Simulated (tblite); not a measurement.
# Geometry relaxation, with input and output: C8H9P

The run: geometry relaxation of C8H9P, SMILES C=Cc1ccpcc1C. Method and program: GFN2-xTB geometry optimisation, gas phase (tblite 0.8.0).

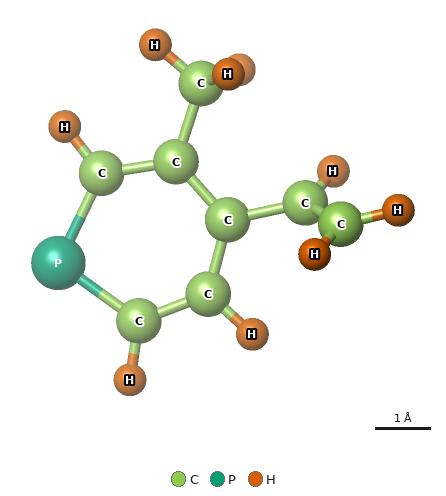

*The starting structure (ball-and-stick view, seen at a tilt).*

Bond lengths as drawn: C–C 1.32 to 1.51 Å, C–H 1.08 to 1.10 Å and C–P 1.83 Å.

## Input file
```
{"job": {"kind": "relax", "xc": "GFN2-xTB", "basis": "xTB"}, "charge": 0, "multiplicity": 1}
C     -2.335900    -1.194300    -0.123000
C     -1.262300    -0.918000     0.601900
C      0.011800    -0.440100     0.022400
C      0.666000    -1.298600    -0.886000
C      1.868700    -1.042500    -1.519200
P      2.802300     0.514100    -1.324100
C      1.709600     1.368700    -0.128400
C      0.515700     0.846600     0.381600
C     -0.257300     1.708600     1.351700
H     -2.361700    -1.064000    -1.196000
H     -3.260200    -1.541400     0.349200
H     -1.276900    -1.043900     1.693400
H      0.204700    -2.276000    -1.071800
H      2.296100    -1.785900    -2.198600
H      2.045300     2.358100     0.189000
H     -1.279300     1.894100     0.992100
H      0.212600     2.693800     1.486800
H     -0.308000     1.227100     2.333900
```

The first line tells a small driver script what to run in tblite; the rest is the geometry in Å.

Launched with:
```bash
OMP_NUM_THREADS=1 python <driver script> task.json out
```

## The program's output
```
step      E/eV     max force
  0    -657.46149    2.863
  1    -657.64772    1.322
  2    -657.72147    0.720
  3    -657.74795    0.484
  4    -657.77255    0.395
  5    -657.77944    0.236
  6    -657.78653    0.224
  7    -657.78887    0.144
  8    -657.79056    0.102
  9    -657.79149    0.085
 10    -657.79257    0.095
 11    -657.79376    0.108
 12    -657.79498    0.095
 13    -657.79585    0.063
 14    -657.79643    0.066
 15    -657.79700    0.079
 16    -657.79779    0.109
 17    -657.79885    0.120
 18    -657.80005    0.099
 19    -657.80127    0.089
 20    -657.80255    0.087
 21    -657.80380    0.105
 22    -657.80490    0.098
 23    -657.80601    0.097
 24    -657.80735    0.109
 25    -657.80882    0.098
 26    -657.80991    0.074
 27    -657.81055    0.066
 28    -657.81122    0.068
 29    -657.81214    0.085
 30    -657.81338    0.099
 31    -657.81498    0.104
 32    -657.81677    0.121
 33    -657.81873    0.105
 34    -657.82100    0.131
 35    -657.82367    0.186
 36    -657.82583    0.146
 37    -657.82775    0.099
 38    -657.82925    0.080
 39    -657.83037    0.078
 40    -657.83146    0.084
 41    -657.83207    0.073
 42    -657.83259    0.056
 43    -657.83306    0.048
 44    -657.83346    0.046
 45    -657.83377    0.041
 46    -657.83402    0.040
 47    -657.83431    0.042
 48    -657.83470    0.049
 49    -657.83503    0.061
 50    -657.83532    0.053
 51    -657.83555    0.043
 52    -657.83574    0.036
 53    -657.83588    0.031
 54    -657.83598    0.039
 55    -657.83607    0.033
 56    -657.83614    0.016
 57    -657.83618    0.011
 58    -657.83620    0.010
```

## Trajectory as extended XYZ (Å, eV, eV/Å), 6 of the 59 frames kept, from step=0 to step=58
```
18
Properties=species:S:1:pos:R:3:forces:R:3 step=0 energy=-657.46149
C    -2.3359   -1.1943   -0.1230   -0.3360  -0.1320   0.3390
C    -1.2623   -0.9180    0.6019    0.1380   0.1150   0.2010
C     0.0118   -0.4401    0.0224    0.4980   0.4110  -0.1980
C     0.6660   -1.2986   -0.8860    0.1950   0.2290   0.1640
C     1.8687   -1.0425   -1.5192    0.6330   1.6860   0.3240
P     2.8023    0.5141   -1.3241   -2.4330  -0.8090   1.2750
C     1.7096    1.3687   -0.1284    0.4920  -1.4810  -1.1390
C     0.5157    0.8466    0.3816    0.5470  -0.2210  -0.4180
C    -0.2573    1.7086    1.3517   -0.0810   0.1680  -0.0300
H    -2.3617   -1.0640   -1.1960    0.0480  -0.0260   0.1460
H    -3.2602   -1.5414    0.3492    0.4370   0.1290  -0.2850
H    -1.2769   -1.0439    1.6934   -0.0310   0.1340  -0.4570
H     0.2047   -2.2760   -1.0718    0.0630   0.4110   0.0880
H     2.2961   -1.7859   -2.1986   -0.1600   0.3430   0.3020
H     2.0453    2.3581    0.1890   -0.1440  -0.3720  -0.1400
H    -1.2793    1.8941    0.9921    0.2430  -0.2330   0.1150
H     0.2126    2.6938    1.4868   -0.0230  -0.3940  -0.0970
H    -0.3080    1.2271    2.3339   -0.0830   0.0420  -0.1900
18
Properties=species:S:1:pos:R:3:forces:R:3 step=12 energy=-657.79498
C    -2.3314   -1.1934   -0.1107    0.0370  -0.0020   0.0320
C    -1.2627   -0.8916    0.6097    0.0040   0.0090  -0.0130
C     0.0072   -0.4271    0.0226   -0.0230   0.0010   0.0310
C     0.6627   -1.2672   -0.8719   -0.0150  -0.0030   0.0220
C     1.8586   -0.9742   -1.4869   -0.0040   0.0270  -0.0060
P     2.7466    0.4980   -1.2807    0.0210   0.0040   0.0020
C     1.7073    1.3071   -0.1550   -0.0010  -0.0340  -0.0110
C     0.5254    0.8258    0.3740   -0.0230   0.0160   0.0270
C    -0.2458    1.6838    1.3342   -0.0110   0.0300   0.0230
H    -2.3379   -1.0732   -1.1842    0.0050  -0.0540   0.0750
H    -3.2435   -1.5496    0.3420    0.0490   0.0310  -0.0410
H    -1.2806   -0.9892    1.6912   -0.0220   0.0560  -0.0740
H     0.2002   -2.2250   -1.0697   -0.0260  -0.0420  -0.0540
H     2.2864   -1.7087   -2.1558    0.0080  -0.0310  -0.0290
H     2.0346    2.2933    0.1538   -0.0080   0.0060   0.0160
H    -1.2628    1.8419    0.9752    0.0210  -0.0210  -0.0010
H     0.2371    2.6505    1.4554   -0.0220   0.0110   0.0220
H    -0.3102    1.2051    2.3118    0.0100  -0.0050  -0.0210
18
Properties=species:S:1:pos:R:3:forces:R:3 step=23 energy=-657.80601
C    -2.3126   -1.2172   -0.1067    0.0040  -0.0240   0.0220
C    -1.2631   -0.8614    0.6159    0.0030   0.0180  -0.0300
C     0.0103   -0.4287    0.0270    0.0300   0.0320  -0.0400
C     0.6482   -1.2589   -0.8899    0.0140  -0.0220  -0.0100
C     1.8515   -0.9736   -1.4956    0.0020   0.0200  -0.0250
P     2.7577    0.4846   -1.2667    0.0200   0.0190   0.0110
C     1.7187    1.2990   -0.1431    0.0160   0.0140   0.0080
C     0.5373    0.8196    0.3847    0.0050   0.0320   0.0050
C    -0.2440    1.6729    1.3396   -0.0220   0.0290   0.0400
H    -2.2895   -1.1839   -1.1849   -0.0080  -0.0560   0.0410
H    -3.2348   -1.5302    0.3518   -0.0330  -0.0120  -0.0320
H    -1.3140   -0.8532    1.6988   -0.0270  -0.0160  -0.0370
H     0.1699   -2.2009   -1.1264   -0.0330  -0.0230   0.0280
H     2.2710   -1.7031   -2.1787   -0.0230   0.0200   0.0140
H     2.0384    2.2880    0.1676    0.0300  -0.0280  -0.0070
H    -1.2598    1.8102    0.9744   -0.0520  -0.0060  -0.0040
H     0.2085    2.6508    1.4730    0.0820   0.0280  -0.0430
H    -0.3024    1.1924    2.3145   -0.0080  -0.0260   0.0590
18
Properties=species:S:1:pos:R:3:forces:R:3 step=35 energy=-657.82367
C    -2.3010   -1.3273   -0.1212   -0.0390  -0.0380   0.0410
C    -1.3032   -0.8101    0.5776    0.0930   0.0850  -0.0560
C    -0.0191   -0.3940    0.0083    0.0860  -0.0390  -0.0710
C     0.6111   -1.2264   -0.9150    0.0760  -0.0200  -0.0590
C     1.8158   -0.9460   -1.5216    0.0220  -0.0150   0.0010
P     2.7688    0.4747   -1.2422    0.0050  -0.0300  -0.0410
C     1.7520    1.2837   -0.0979   -0.0290  -0.0260   0.0240
C     0.5454    0.8317    0.3982   -0.0290   0.0020  -0.0140
C    -0.2126    1.6963    1.3625   -0.0230   0.0040   0.0440
H    -2.2483   -1.4999   -1.1797    0.1030   0.0490  -0.1410
H    -3.2363   -1.5831    0.3378   -0.1080  -0.0930   0.1190
H    -1.4155   -0.6413    1.6383   -0.0850   0.0160   0.0780
H     0.1254   -2.1671   -1.1524    0.0010   0.0710   0.0040
H     2.2264   -1.6603   -2.2271   -0.0660  -0.0060   0.0460
H     2.1135    2.2450    0.2505   -0.0180  -0.0080   0.0090
H    -1.2398    1.8216    1.0271   -0.0390   0.0350  -0.0030
H     0.2451    2.6757    1.4640    0.0490   0.0340  -0.0360
H    -0.2364    1.2332    2.3479    0.0000  -0.0210   0.0540
18
Properties=species:S:1:pos:R:3:forces:R:3 step=46 energy=-657.83402
C    -2.2877   -1.4039   -0.1259   -0.0160  -0.0130   0.0070
C    -1.3349   -0.7720    0.5459   -0.0050  -0.0020  -0.0130
C    -0.0423   -0.3698   -0.0094    0.0040   0.0030   0.0180
C     0.5908   -1.2009   -0.9343   -0.0230   0.0060  -0.0040
C     1.7989   -0.9348   -1.5356   -0.0070   0.0030   0.0100
P     2.7721    0.4659   -1.2325    0.0080   0.0070   0.0180
C     1.7652    1.2644   -0.0695    0.0030   0.0060  -0.0080
C     0.5409    0.8385    0.4063    0.0010   0.0140  -0.0060
C    -0.1913    1.7175    1.3813    0.0090  -0.0010  -0.0020
H    -2.1905   -1.6591   -1.1672    0.0280  -0.0030  -0.0290
H    -3.2198   -1.6714    0.3415   -0.0100  -0.0180   0.0020
H    -1.5122   -0.5069    1.5797    0.0230  -0.0120   0.0120
H     0.0973   -2.1313   -1.1837   -0.0360  -0.0060  -0.0050
H     2.1875   -1.6525   -2.2476    0.0040  -0.0040   0.0110
H     2.1475    2.2068    0.3079   -0.0010  -0.0030  -0.0180
H    -1.2268    1.8564    1.0745    0.0220   0.0190  -0.0110
H     0.2878    2.6915    1.4484   -0.0140  -0.0010   0.0220
H    -0.1914    1.2680    2.3751    0.0110   0.0040  -0.0020
18
Properties=species:S:1:pos:R:3:forces:R:3 step=58 energy=-657.83620
C    -2.2816   -1.4121   -0.1300   -0.0020   0.0010  -0.0020
C    -1.3368   -0.7749    0.5486    0.0020  -0.0020   0.0000
C    -0.0484   -0.3611   -0.0087   -0.0020   0.0000  -0.0070
C     0.5781   -1.1934   -0.9369    0.0030  -0.0060   0.0040
C     1.7940   -0.9410   -1.5277   -0.0030   0.0060  -0.0010
P     2.7741    0.4552   -1.2239    0.0050  -0.0020   0.0010
C     1.7622    1.2680   -0.0760    0.0000   0.0050  -0.0060
C     0.5381    0.8464    0.4043    0.0060  -0.0070   0.0040
C    -0.1868    1.7258    1.3838    0.0010  -0.0010  -0.0020
H    -2.1761   -1.6464   -1.1764   -0.0010  -0.0020   0.0010
H    -3.2097   -1.7053    0.3303    0.0020   0.0010   0.0070
H    -1.5049   -0.5277    1.5886   -0.0090  -0.0020  -0.0020
H     0.0725   -2.1167   -1.1908    0.0020  -0.0020  -0.0020
H     2.1842   -1.6656   -2.2321   -0.0040   0.0040   0.0050
H     2.1447    2.2136    0.2919    0.0040   0.0040  -0.0030
H    -1.2193    1.8774    1.0741   -0.0010   0.0050   0.0010
H     0.2990    2.6954    1.4617    0.0020   0.0000   0.0060
H    -0.1920    1.2688    2.3741   -0.0050  -0.0020  -0.0030
```

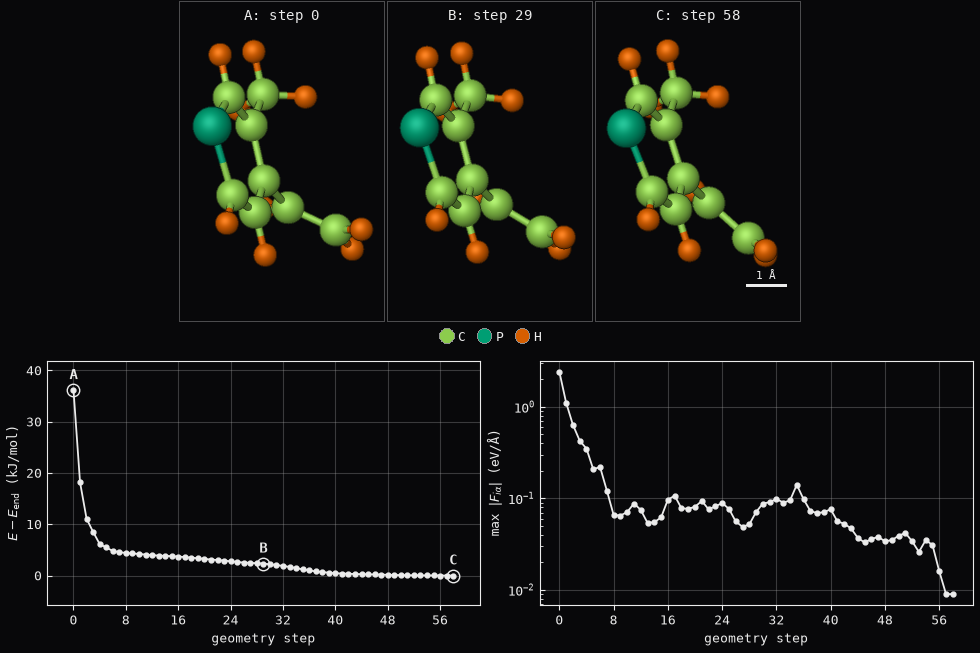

*Frames of the relaxation (ball-and-stick view, seen at a tilt) above the curves, on which the letters mark them (steps are counted from 0).*

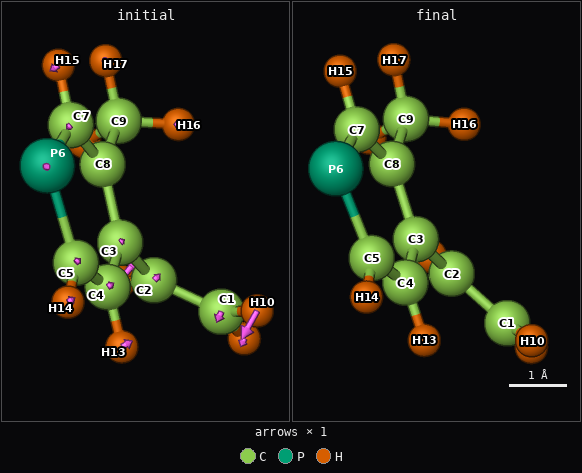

*Before (left) and after (right) the relaxation, at one scale (ball-and-stick view, seen at a tilt). The pink arrows give the displacements, at true length.*

The largest move after the best rigid fit is that of H10, 0.62 Å. By element the largest moves are H 0.62 Å, C 0.23 Å, P 0.12 Å. Distances before and after: C5–P6 1.826 → 1.733 Å, C3–C8 1.428 → 1.404 Å, C7–C8 1.399 → 1.381 Å, C1–H11 1.094 → 1.077 Å. Among the angles that change: P6–C7–C8 125.0° → 127.2°, C8–C7–H15 119.6° → 117.4°, H16–C9–H17 106.6° → 108.7°. The energy falls by 36.2 kJ/mol in 58 geometry steps. The largest force component goes from 2.4 to 0.009 eV/Å. (Atoms are counted from 1 in the order of the input.)

## Summary

- outcome: converged
- total energy: −657.8362 eV
- hardware: 1 CPU thread, shared host
- peak memory: 0.18 GiB

The GFN2-xTB geometry optimisation behind this (18 atoms in its input) took 0.44 s of wall time on one thread of Intel Xeon Platinum 8488C. The machine was shared with other jobs.
